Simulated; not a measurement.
A series of calculations on C$_{2}$H$_{7}$NO$_{2}$

## 1. Relaxation

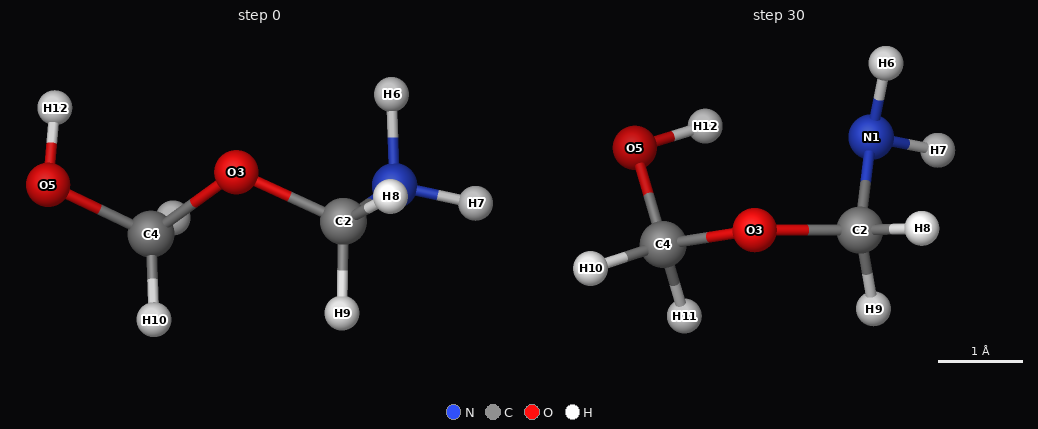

The structure of C$_{2}$H$_{7}$NO$_{2}$ before (left) and after (right) a relaxation, at one scale.

Style: ball-and-stick. Shown at a tilt.

The run was meant to prepare an end point of a later path (inversion) calculation, from a guessed geometry; whether the relaxed structure still is that end point isn't judged here.

Theory: RKS revPBE/def2-SVP. Settings: no spin polarisation; force threshold 0.015 eV/Å; at most 40 steps.

Question: Describe what moved and what it gained.

Answer: The atom that moves furthest after the best rigid fit is H12 (1.82 Å). Largest moves by element: H 1.82 Å, O 1.19 Å, N 0.79 Å, C 0.34 Å. Near-neighbour distances that change, for instance: O3–C4 1.517 → 1.436 Å, N1–H6 1.095 → 1.029 Å, C2–H8 1.051 → 1.115 Å, C4–H10 1.054 → 1.110 Å. Bond angles that change, for instance: O3–C4–O5 104.2° → 113.9°, C2–N1–H6 105.3° → 110.5°, O5–C4–H10 112.2° → 107.9°. Among other motions, groups turn about O3–C4 by about 110°, N1–C2 by about 25°. The energy falls by 73.4 kJ/mol in 28 accepted moves (30 points after the start). The largest force component goes from 3.7 to 0.0097 eV/Å. The line search rejected the trial steps at points 3, 17 of the run, counted from 0. The forces were under the threshold at step 14 (counted from 0), but the run went on from there.

## 2. Relaxation

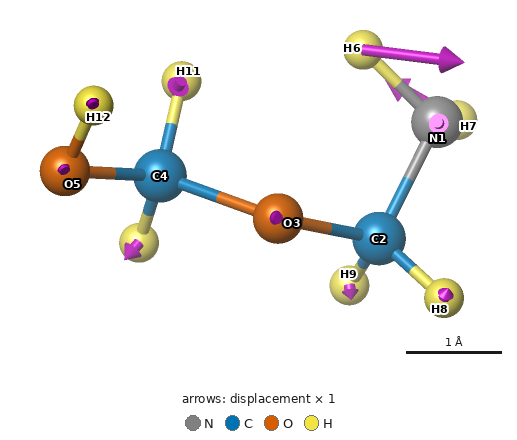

A relaxation of C₂H₇NO₂. The starting structure is drawn; purple arrows show the displacements, at their true length. The two geometries are superimposed by the best rigid fit.

The picture is a ball-and-stick view, seen at a tilt.

The run was meant to prepare an end point of a later path (inversion) calculation, from a guessed geometry; whether the relaxed structure still is that end point isn't judged here.

Theory: RKS revPBE/def2-SVP.

The input:
```yaml
crystal:
  periodic: [false, false, false]
  atoms:
    - { symbol: "N", position_ang: [-0.8085, -0.1514, 1.5239] }
    - { symbol: C, position_ang: [-0.533, -0.92, 0.3589] }
    - { symbol: O, position_ang: [-0.3425, -0.0917, -0.7815] }
    - { symbol: C, position_ang: [1.0595, 0.4872, -0.7668] }
    - { symbol: O, position_ang: [1.1637, 1.1755, -1.9944] }
    - { symbol: H, position_ang: [-0.33809, 0.82164, 1.34551] }
    - { symbol: H, position_ang: [-0.33667, -0.50674, 2.32145] }
    - { symbol: H, position_ang: [-1.3404, -1.5498, 0.1201] }
    - { symbol: H, position_ang: [0.3367, -1.5467, 0.6011] }
    - { symbol: H, position_ang: [1.7543, -0.3021, -0.692] }
    - { symbol: H, position_ang: [1.103, 1.1722, 0.0939] }
    - { symbol: H, position_ang: [0.4983, 1.8809, -1.9358] }
basis:
  gaussian: { orbitals: def2-SVP }
hamiltonian:
  xc: revpbe
relax:
  f_tol: 0.015
  max_steps: 40
```

Command:
```bash
dft run input.yaml --threads 2 --pin off --max-ram 3072MiB --backend cpu --events-out ev --progress --plain --runs-dir out
```

> Atoms of which element are displaced furthest, and by how much?

Hydrogen: up to 1.15 Å, against 0.22 Å for nitrogen.

> What did the optimiser do to the structure, and how much energy did it gain?

The energy falls by 20.5 kcal/mol in 13 accepted moves (15 points after the start). The largest force component goes from 4 to 0.012 eV/Å. The line search rejected the trial steps at points 3, 11 of the run, counted from 0. The largest move after the best rigid fit is that of H6, 1.15 Å. By element the largest moves are H 1.15 Å, N 0.22 Å, O 0.12 Å, C 0.08 Å. Some distances before and after: O3–C4 1.517 → 1.421 Å, N1–H6 1.095 → 1.028 Å, C4–H10 1.054 → 1.119 Å, C2–H8 1.051 → 1.109 Å. Among the angles between lasting bonds that change: N1–C2–O3 111.6° → 117.9°, O5–C4–H10 112.2° → 106.5°, C2–N1–H6 105.3° → 110.9°. Among other motions, groups turn about N1–C2 by about 75°. Cost: 17 s on 2 threads of Intel(R) Xeon(R) 6975P-C (Granite Rapids) (shared host), peak memory 0.16 GiB.

## 3. Path

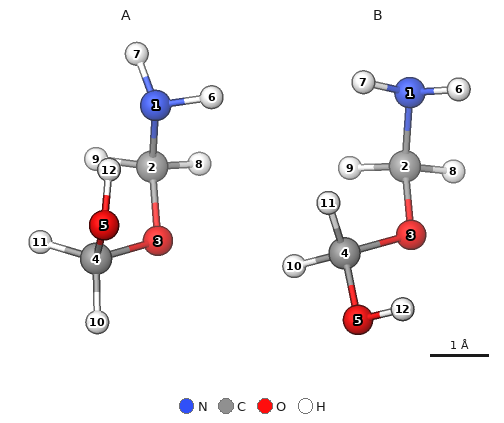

The two relaxed end points of a path for C2H7NO2. A ball-and-stick model, seen from a free direction.

Level of theory: RKS revPBE/def2-SVP.

Settings: 5 movable images; climbing image; force threshold 0.05 eV/Å; iteration limit 60.

Start:
```xyz
12

N    -1.0606    0.3655    0.8806
C    -0.4425   -0.8945    0.4262
O     0.0897   -0.7796   -0.8732
C     1.1391    0.1948   -0.9781
O     0.6832    1.5123   -1.0379
H    -1.9841    0.4927    0.4439
H    -1.2070    0.3512    1.8982
H    -1.1487   -1.7566    0.3773
H     0.3547   -1.1454    1.1716
H     1.6639   -0.0281   -1.9303
H     1.8517    0.0256   -0.1233
H     0.1375    1.6071   -0.2208
```

End:
```xyz
12

N    -1.1347   -0.3376    1.4898
C    -0.6343   -1.0167    0.3189
O    -0.2417   -0.2124   -0.8106
C     1.0022    0.4601   -0.6703
O     1.2619    1.2104   -1.8158
H    -1.8984    0.3041    1.2431
H    -0.4094    0.2134    1.9629
H    -1.4348   -1.6700   -0.0850
H     0.2173   -1.6672    0.6311
H     1.8437   -0.2703   -0.5716
H     0.9883    1.0979    0.2576
H     0.5168    1.8333   -1.9158
```

> Predict the minimum-energy path and its barrier.

The energy climbs by 4.25 kcal/mol to image 3 and then falls by 0.92 kcal/mol, so the end point sits at +3.34 kcal/mol. The motion is an umbrella inversion at N1. No bond forms or breaks between the ends. Among the angles between lasting bonds that change up to the highest image: H6–N1–H7 107.1° → 117.2°, C2–N1–H6 110.5° → 120.7°. The band converged in 23 iterations, with a climbing image at the top. At the top, the vibrational analysis gives one imaginary mode (483i cm⁻¹), as a transition state must have.

Energies of the converged images:

| image | path (Å) | E (kcal/mol) |
| --- | --- | --- |
| 0 | 0.00 | 0.00 |
| 1 | 0.35 | 0.24 |
| 2 | 0.70 | 1.45 |
| 3 | 1.05 | 4.25 |
| 4 | 2.11 | 3.57 |
| 5 | 3.17 | 3.62 |
| 6 | 4.24 | 3.34 |

The geometry at the top of the path:

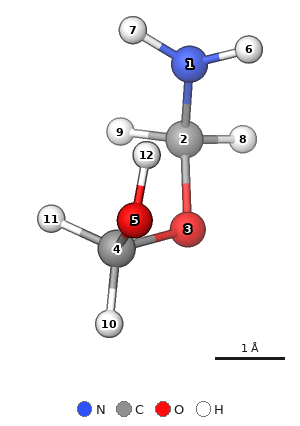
